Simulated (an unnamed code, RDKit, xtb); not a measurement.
# C3H9BGeO: which of the isomers drawn lies lowest?, part 2 of 2

Which of a sample of isomers of C3H9BGeO is the most stable in the gas at 298.15 K, and what are its properties? The sample is small against all isomers, and the most stable one of this formula need not be in it.

xtb, the unnamed code and PySCF; isolated molecules. Earlier steps stand in the parts before.

### 10 c493a at MP2/def2-TZVPP

input.yaml reads:

```yaml
basis:
  gaussian: {orbitals: def2-TZVPP}
crystal:
  periodic: [false, false, false]
  atoms:
    - {symbol: C, position_ang: [1.896720, -0.324959, 1.187759]}
    - {symbol: C, position_ang: [2.660900, -1.571239, 0.678548]}
    - {symbol: C, position_ang: [-0.292308, -1.776919, 0.595474]}
    - {symbol: B, position_ang: [0.404096, -0.746459, 1.577197]}
    - {symbol: Ge, position_ang: [1.268894, -2.711737, -0.192484]}
    - {symbol: O, position_ang: [-0.253355, -0.316622, 2.697036]}
    - {symbol: H, position_ang: [0.297822, 0.284762, 3.231509]}
    - {symbol: H, position_ang: [1.796208, 0.410863, 0.353798]}
    - {symbol: H, position_ang: [2.450532, 0.211826, 1.990524]}
    - {symbol: H, position_ang: [3.077361, -2.149625, 1.529651]}
    - {symbol: H, position_ang: [3.509632, -1.332188, 0.007253]}
    - {symbol: H, position_ang: [1.376935, -4.207591, 0.218254]}
    - {symbol: H, position_ang: [1.301151, -2.622699, -1.745777]}
    - {symbol: H, position_ang: [-0.803324, -1.220833, -0.220993]}
    - {symbol: H, position_ang: [-1.049215, -2.429735, 1.071099]}
correlation: {method: mp2, frozen_orbitals: {B: 1, Ge: 9, C: 1, H: 0, O: 1}}
```

Launch:

```console
dft run input.yaml --threads 4 --pin off --max-ram 7830MiB --events-out events.jsonl --progress --plain --runs-dir runs
```

Output:

```text
Warning: RAYON_NUM_THREADS=4 ignored (pool sized by the plan → 4); use --threads N
Functional definition: HF
  name "HF"
  exchange = exact_x
  correlation = 0
1970 factors; integrals over basis functions are off by at most 8.6e-4 eV
mean field evaluation 1: about -62414.4389 eV, gradient 4.8e1 eV
mean field evaluation 2: about -62414.6609 eV, gradient 4.8e1 eV
mean field evaluation 4: about -62420.2136 eV, gradient 4.7e0 eV
mean field evaluation 8: about -62420.2956 eV, gradient 3.1e-1 eV
mean field -62420.29603846 eV, -2293.9035694172 hartree, gradient 1.1e-6 eV, S^2 0.000000; 0 other end points of the search recorded, 0 dependent functions left out
14 core orbitals not correlated: weight in the atoms' cores, before any rotation towards them, 1.000 or more for the frozen orbitals, at most 0.000 for the correlated occupied ones
reference -62420.29603846 eV, -2293.9035694172 hartree; 22, 22 occupied and 293, 293 virtual orbitals, 1970 factors
second order -30.32962776 eV of doubles, -0.00000000 eV of singles
Total energy: -62450.62566622 eV, -2295.0181626793 hartree
```

It took 9 s on 4 threads of Arm Neoverse V1, shared host; peak memory 1.2 GiB.

### 11 c037a at CCSD(T)/def2-SVP

input.yaml reads:

```yaml
crystal:
  periodic: [false, false, false]
  atoms:
    - {symbol: C, position_ang: [1.269603, 1.421910, 1.063312]}
    - {symbol: C, position_ang: [-0.162642, 1.269132, 1.625608]}
    - {symbol: C, position_ang: [-1.091218, 0.588446, 0.597559]}
    - {symbol: B, position_ang: [1.743102, 0.088835, 0.354073]}
    - {symbol: Ge, position_ang: [-0.023938, -0.941106, -0.117181]}
    - {symbol: O, position_ang: [3.061266, -0.175425, 0.143979]}
    - {symbol: H, position_ang: [3.205131, -1.015099, -0.327037]}
    - {symbol: H, position_ang: [1.261379, 2.189005, 0.248302]}
    - {symbol: H, position_ang: [1.994867, 1.798229, 1.815984]}
    - {symbol: H, position_ang: [-0.120349, 0.643224, 2.545038]}
    - {symbol: H, position_ang: [-0.576730, 2.249117, 1.948770]}
    - {symbol: H, position_ang: [-2.063024, 0.288052, 1.035465]}
    - {symbol: H, position_ang: [-1.306349, 1.273911, -0.250127]}
    - {symbol: H, position_ang: [-0.345892, -1.281152, -1.600982]}
    - {symbol: H, position_ang: [-0.295057, -2.229448, 0.716996]}
basis:
  gaussian:
    orbitals: def2-SVP
correlation:
  method: ccsd_t
  frozen_orbitals: {B: 1, Ge: 9, C: 1, H: 0, O: 1}
```

Launch:

```console
dft run input.yaml --threads 4 --pin off --max-ram 7830MiB --events-out events.jsonl --progress --plain --runs-dir runs
```

Output (excerpt; [...] marks lines left out):

```text
Warning: RAYON_NUM_THREADS=4 ignored (pool sized by the plan → 4); use --threads N
[... 2 set-up lines as earlier in the session ...]
[...]
1496 factors; integrals over basis functions are off by at most 1.3e-3 eV
[...]
mean field -62405.88024165 eV, -2293.3737986556 hartree, gradient 6.5e-7 eV, S^2 0.000000; 0 other end points of the search recorded, 0 dependent functions left out
14 core orbitals not correlated: weight in the atoms' cores, before any rotation towards them, 1.000 or more for the frozen orbitals, at most 0.000 for the correlated occupied ones
reference -62405.88024165 eV, -2293.3737986556 hartree; 22, 22 occupied and 111, 111 virtual orbitals, 1496 factors
second order -25.17219110 eV of doubles, -0.00000000 eV of singles
cycle   1  -25.76670519 eV  change   -5.9e-1 eV  update   1.2e-1
[...]
cycle   9  -26.62389531 eV  change   -7.3e-6 eV  update   2.3e-5
perturbative correction -0.83422401 eV, -0.0306571669 hartree
Total energy: -62433.33836097 eV, -2294.3828659290 hartree
```

Wall time 38 s (4 threads of Arm Neoverse V1, shared host); peak memory 1.3 GiB.

For c102c the log finds that unrestricted Hartree-Fock orbitals lie lower, a sign to watch the closed-shell reference there.

### 12 The ranking

Energies in kcal/mol from c493a; G adds the thermal terms to the CCSD(T)/def2-SVP + MP2/def2-TZVPP - MP2/def2-SVP energy. The columns left of the relaxed level are at the tight-binding geometries.

| label | SMILES | spin | GFN2-xTB | HF/STO-3G | r2SCAN-D4/def2-SVP | PBE-D3(BJ)/def2-SVP | HF/def2-SVP | MP2/def2-SVP | CCSD(T)/def2-SVP + MP2/def2-TZVPP - MP2/def2-SVP | G | share at equilibrium | T1 |
| --- | --- | --- | --- | --- | --- | --- | --- | --- | --- | --- | --- | --- |
| c493a | OB1C[CH2][GeH2][CH2]1 | singlet | 0.0 | 0.0 | 0.0 | 0.0 | 0.0 | 0.0 | 0.0 | 0.0 | 100.0 % | 0.011 |
| c037a | O[B]1CC[CH2][GeH2]1 | singlet | -0.5 | 13.3 | 12.1 | 9.7 | 12.9 | 11.7 | 11.7 | 13.2 | < 0.1 % | 0.012 |
| c102c | C=CCB[O][GeH3] | singlet | -8.2 | 42.8 | 28.7 | 26.6 | 17.4 | 23.8 | 23.7 | 19.1 | < 0.1 % | 0.013 |

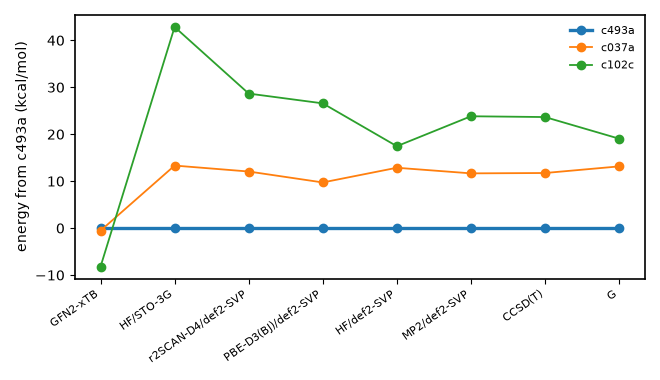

The finalists at each level, measured from c493a.

Lowest found: c493a, `OB1C[CH2][GeH2][CH2]1`, a singlet. Bond lengths: C1–C2 1.548 Å, C1–B4 1.599 Å, C3–B4 1.584 Å, C2–Ge5 1.999 Å, C3–Ge5 1.983 Å, B4–O6 1.368 Å, O6–H7 0.975 Å, C1–H8 1.117 Å, C1–H9 1.113 Å, C2–H10 1.110 Å, C2–H11 1.108 Å, Ge5–H12 1.555 Å, Ge5–H13 1.556 Å, C3–H14 1.112 Å, C3–H15 1.107 Å. Some angles: C1–C2–Ge5 105.0°, C2–C1–B4 109.2°, C1–B4–C3 115.5°, C1–B4–O6 124.4°, C3–B4–O6 120.0°, B4–C3–Ge5 101.9°, C2–Ge5–C3 96.1°, C1–C2–H10 110.6°, C1–C2–H11 113.8°, Ge5–C2–H10 107.3°.

```xyz
15

C     1.8967   -0.3250    1.1878
C     2.6609   -1.5712    0.6785
C    -0.2923   -1.7769    0.5955
B     0.4041   -0.7465    1.5772
Ge    1.2689   -2.7117   -0.1925
O    -0.2534   -0.3166    2.6970
H     0.2978    0.2848    3.2315
H     1.7962    0.4109    0.3538
H     2.4505    0.2118    1.9905
H     3.0774   -2.1496    1.5297
H     3.5096   -1.3322    0.0073
H     1.3769   -4.2076    0.2183
H     1.3012   -2.6227   -1.7458
H    -0.8033   -1.2208   -0.2210
H    -1.0492   -2.4297    1.0711
```

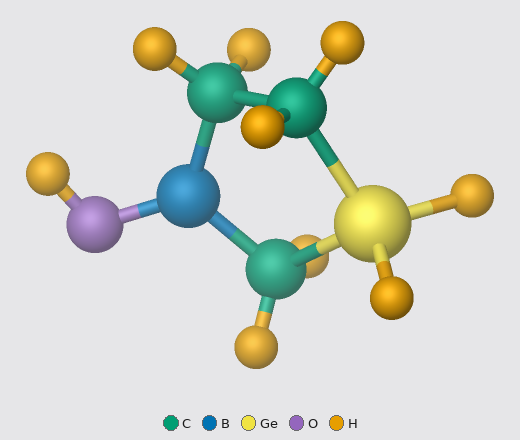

The lowest structure found, seen from a chosen angle (carbon teal, boron blue, germanium yellow, oxygen purple, hydrogen amber).

### 13 What came out

The summary covers parts 1 to 2.

| quantity | value |
| --- | --- |
| lowest structure found | OB1C[CH2][GeH2][CH2]1, singlet |
| next finalist | O[B]1CC[CH2][GeH2]1, singlet, 13.2 kcal/mol higher in G |
| share at equilibrium, among the finalists | 100.0 % |
| funnel | 21 starts, 17 minima at GFN2-xTB, 7 screening runs, 3 relaxed, 3 ranked |

The search ends on `OB1C[CH2][GeH2][CH2]1`. The margin of 13.2 kcal/mol over the next finalist is beyond the usual error of the last level; it says nothing of structures that weren't ranked. HF/STO-3G, r2SCAN-D4/def2-SVP, PBE-D3(BJ)/def2-SVP, HF/def2-SVP and MP2/def2-SVP already put its bonding pattern lowest among the structures in one piece; GFN2-xTB favours the singlet C=CCB[O][GeH3] (c102a, not a finalist). One minimum inside the window was never screened. Lowest found is not proven lowest: the search is finite, and each finalist counts with one conformer. Only 8 drawn patterns were tried, so whole families of isomers are missing, and the result ranks this sample alone.
